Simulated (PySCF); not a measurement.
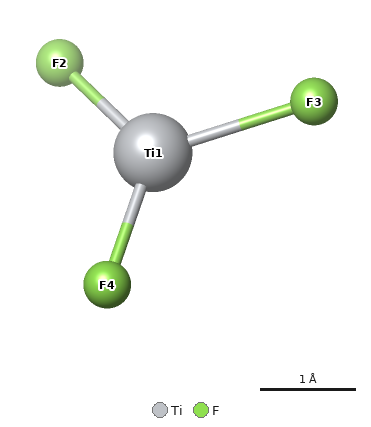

TiF$_{3}$ (multiplicity 2), before the relaxation. A ball-and-stick model, seen from a free direction.

The start comes from GFN2-xTB. Its atoms were then displaced at random by about 0.03 Å.

Computed with PBE0-D3(BJ)/def2-SVP geometry optimisation, gas phase (PySCF).

```xyz
4

Ti    0.0613   -0.0766    0.0123
F     1.6760   -0.0380    0.0051
F    -0.8861    1.4713   -0.0411
F    -0.7678   -1.4471   -0.0068
```

**What does the optimiser find from here?**

After 4 geometry steps the energy has fallen by 88.2 kJ/mol. F4 moves most after the best rigid fit: 0.13 Å. By element the largest moves are F 0.13 Å, Ti 0.07 Å. Near-neighbour distances that change, for instance: Ti1–F4 1.602 → 1.755 Å, Ti1–F2 1.615 → 1.754 Å, Ti1–F3 1.816 → 1.754 Å. Bond angles that change, for instance: F3–Ti1–F4 117.3° → 120.2°, F2–Ti1–F4 122.5° → 120.1°.

The structure at the end:

```xyz
4

Ti    0.0196   -0.0241   -0.0055
F     1.7734   -0.0016    0.0114
F    -0.8689    1.4885   -0.0354
F    -0.8408   -1.5532   -0.0009
```

After the run, drawn alike:

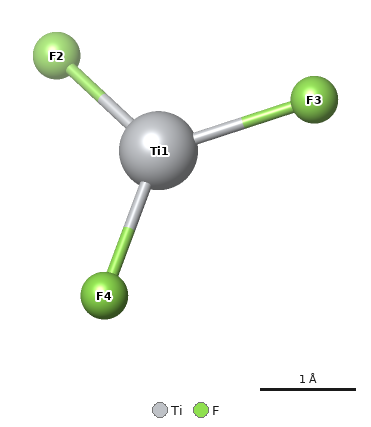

The PBE0-D3(BJ)/def2-SVP geometry optimisation behind this (4 atoms in its input) needed 31 s of wall time on one thread of Intel Xeon 6975P-C, with a peak memory of 0.31 GiB. The host was shared, so the time is rough.
